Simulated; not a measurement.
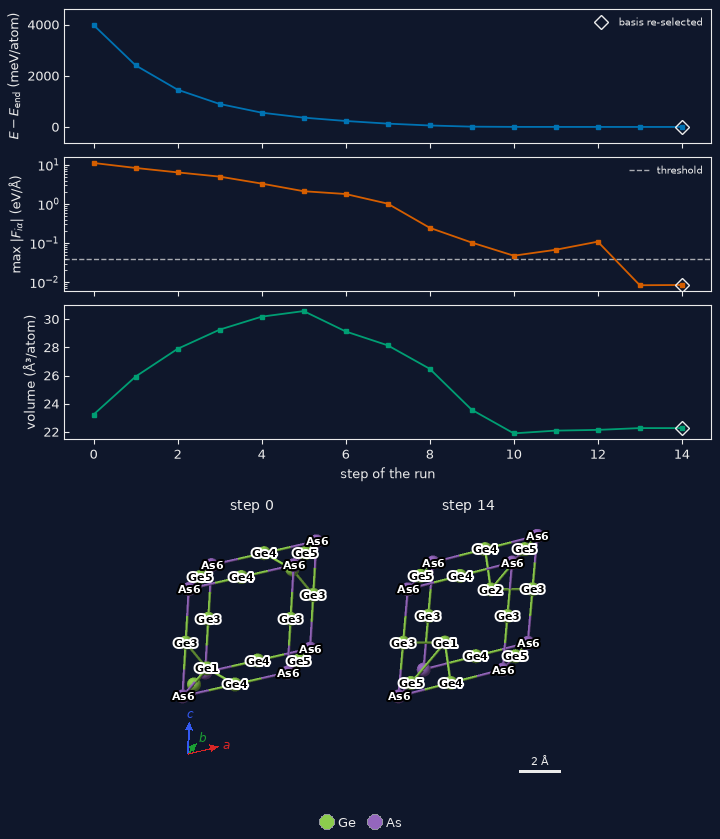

First and last geometry of a relaxation of solid Ge$_{5}$As (a generated structure, set up in R-3m) (coarse preliminary run), with the history of the run. A ball-and-stick model of the cell of the calculation, seen slightly off an axis.

All numbers below come from DFT PBE, scalar-relativistic, plane waves, PAW.

Input
```yaml
crystal:
  lattice:
    - [3.22385994, 1.8612964, 3.8712807]
    - [-3.22385994, 1.8612964, 3.8712807]
    - [0.0, -3.7225928, 3.8712807]
  atoms:
    - { symbol: Ge, position: [0.1810759, 0.1810759, 0.1810759] }
    - { symbol: Ge, position: [0.8189241, 0.8189241, 0.8189241] }
    - { symbol: Ge, position: [0.0, 0.0, 0.5] }
    - { symbol: Ge, position: [0.5, 0.0, 0.0] }
    - { symbol: Ge, position: [0.0, 0.5, 0.0] }
    - { symbol: As, position: [0.0, 0.0, 0.0] }
basis:
  ecutwfc: 420
kpoints:
  mp_grid: { grid: [3, 3, 3] }
hamiltonian:
  xc: pbe
scf:
  occupations: { method: gaussian, width: 0.1 }
  lower_state_search: "off"
output:
  forces: true
  stress: true
  eigenvalues: true
relax:
  adjacent_minimum: "off"
  f_tol: 0.04
  max_steps: 70
  cell: { stress_tol: 0.4 }
```

Launched with:
```bash
dft run input.yaml --threads 1 --pin off --max-ram 2560MiB --backend cpu --events-out ev --progress --plain --runs-dir out
```

**Read the history and describe the run.**

It converged. The largest moves relative to the cell, 1.85 Å, are those of Ge1 and Ge2. Ge1 goes along [1 1 1]. As stays in place. Cell: a = b = c 5.371 → 5.376 Å (+0.1 %), α 73.8° → 70.5°, β 73.8° → 70.5°, γ 73.8° → 70.5°. Volume −4.1 %. Some distances before and after: Ge1–As6 2.103 → 4.024 Å, Ge1–Ge3 1.869 → 2.699 Å. Near contacts open: Ge1–As6 (2.10 → 4.02 Å), Ge2–As6 (2.10 → 4.02 Å). Among the angles between lasting bonds that change: Ge3–Ge1–Ge4 119.2° → 70.1°, Ge1–Ge3–As6 128.7° → 83.3°, Ge3–As6–Ge4 73.8° → 70.5°. The space group stays R-3m (No. 166). After 13 accepted moves (14 points after the start) the energy has fallen by 3984 meV per atom. The largest force component goes from 11 to 0.0085 eV/Å. Pressure: 76.08 GPa at the start and −0.12 GPa at the end. At 1 point the geometry stayed and the basis and grid were re-selected for the new cell (energy shift of 0.1 meV per atom at most each time). Cost: 51 s on 1 thread of Intel(R) Xeon(R) Platinum 8488C (Sapphire Rapids), with other jobs on the host, peak memory 0.47 GiB.

```csv
step,"E − E(0), meV/atom","largest force component, eV/Å","pressure, GPa","volume, Å³/atom",note
0,0.00,11.2526,76.08,23.230,
1,-1575.50,8.3881,43.02,25.925,
2,-2528.13,6.4652,24.13,27.895,
3,-3085.61,5.0363,13.34,29.257,
4,-3426.03,3.3398,6.07,30.179,
5,-3620.61,2.1297,1.44,30.576,
6,-3751.16,1.8064,0.07,29.129,
7,-3854.64,1.0229,-1.92,28.144,
8,-3926.37,0.2466,-2.77,26.477,
9,-3972.88,0.1033,-0.97,23.568,
10,-3981.69,0.0477,0.82,21.893,
11,-3982.90,0.0676,0.57,22.087,
12,-3983.50,0.1090,-0.22,22.139,
13,-3984.19,0.0084,-0.10,22.267,
14,-3984.05,0.0085,-0.12,22.267,"same geometry, new basis"
```

Limits of the set-up: the k-point mesh may be coarse for a cell with partly filled bands.
